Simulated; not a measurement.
# Layer-resolved density of states of C/Pt(100)

The density of states of C/Pt(100), projected onto the atoms of each layer (PBE, 6 × 6 k-points in the plane). Symbols along the top name the layers, the dashed line is the Fermi level. The brightest or darkest 1 % of values share one colour.

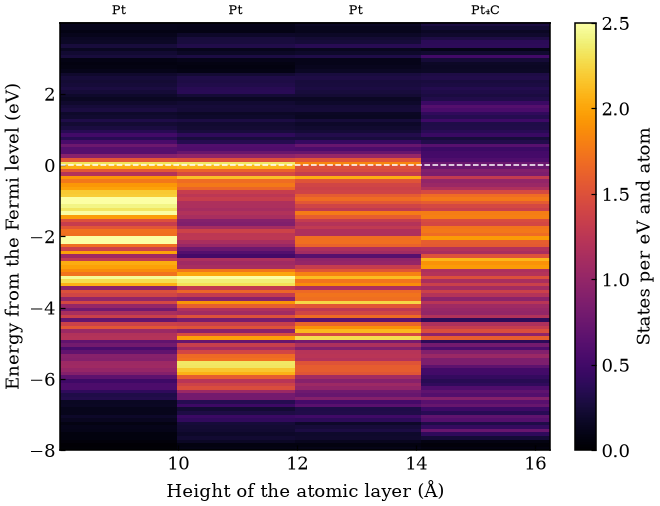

Within 1 eV of the Fermi level the Pt layer at 9.0 Å has the most states, 1.40 per eV and atom, and the Pt₄C layer at 15.2 Å the fewest, 0.84. There is one C atom to 30.7 Å² of surface. C sits on the upper face alone, in hollows; whether it would rather sit elsewhere isn't told here. The lower face is bare. Spin–orbit coupling is left out.

Unless a measurement is named, the values are calculated.

Measured cost: 6.4 min on 4 threads of Arm Neoverse N1, shared host (relaxation of atoms and DOS, PBE, Pt16C, 17 atoms, k-mesh 6×6×1, cutoff 420 eV).
